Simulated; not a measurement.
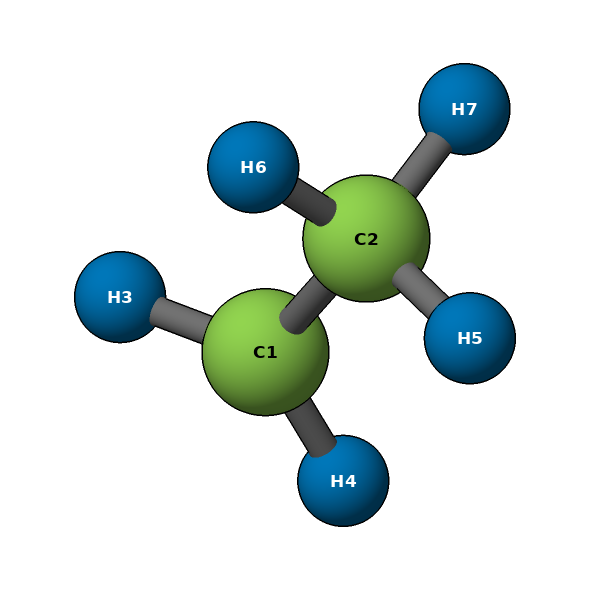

The questions are on Mulliken charges. Charge 0, doublet. Computed geometry: PBE-D4/def2-SVP optimisation. No frequency run is at hand to confirm it as a minimum. Method: UKS PBE-D4/def2-SVP.

> Which atom carries the highest charge (most positive or least negative)?

H3, H4, H7 (0.05 e).

> And the lowest?

C1 (−0.16 e).

List the Mulliken charges.

```csv
atom,value (e)
C1,−0.16
C2,−0.07
H3,0.05
H4,0.05
H5,0.04
H6,0.04
H7,0.05
```

Mulliken values depend strongly on the basis set and can even reverse the polarity of a bond.

The run behind this (7 atoms in its input) took 13 s on 2 threads of Intel Xeon Platinum 8488C. The host was shared, so the time is rough. The program was a development build.
